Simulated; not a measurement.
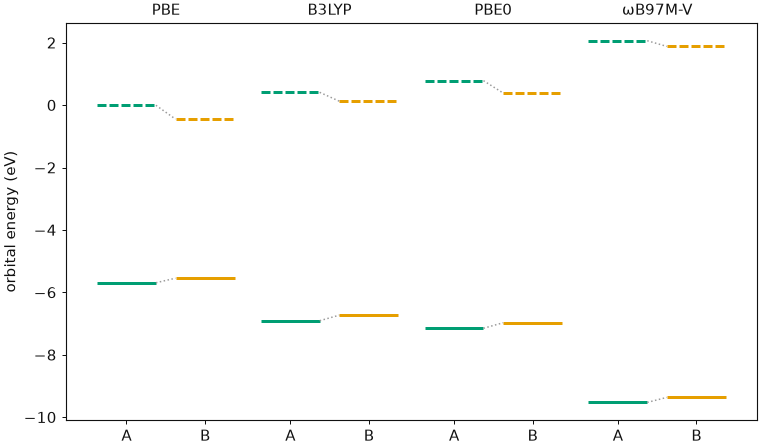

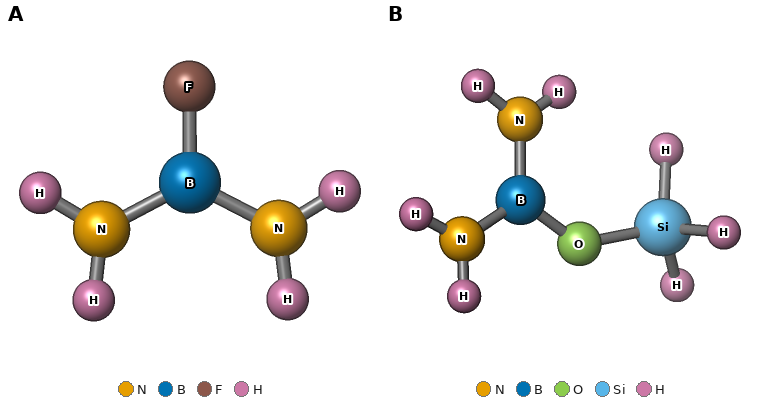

One change: A, BN₂H₄F (SMILES NB(N)F), becomes B, BSiN₂H₇O (SMILES NB(N)O[SiH3]). F on B is replaced by SiH₃O (bound through O). HOMO (solid) and LUMO (dashed) computed in def2-TZVPP at PBE0-D4/def2-TZVP geometries, both minima by their frequencies, gas phase. Empty levels above zero depend strongly on the basis.

**What does the change do to HOMO and LUMO?**

PBE: the HOMO rises by 0.15 eV, the LUMO falls by 0.44 eV, and the separation goes from 5.69 to 5.10 eV. B3LYP: the HOMO rises by 0.18 eV, the LUMO falls by 0.28 eV, and the separation goes from 7.32 to 6.85 eV. PBE0: the HOMO rises by 0.18 eV, the LUMO falls by 0.40 eV, and the separation goes from 7.93 to 7.36 eV. ωB97M-V: the HOMO rises by 0.16 eV, the LUMO falls by 0.18 eV, and the separation goes from 11.59 to 11.25 eV.

**Do the functionals agree on the effect?**

They agree on the direction for both levels; the HOMO shift lies between 0.15 and 0.18 eV and the LUMO shift between −0.44 and −0.18 eV, while the separations themselves differ by up to 6.1 eV between functionals.

Caveats: one conformer of each flexible molecule.
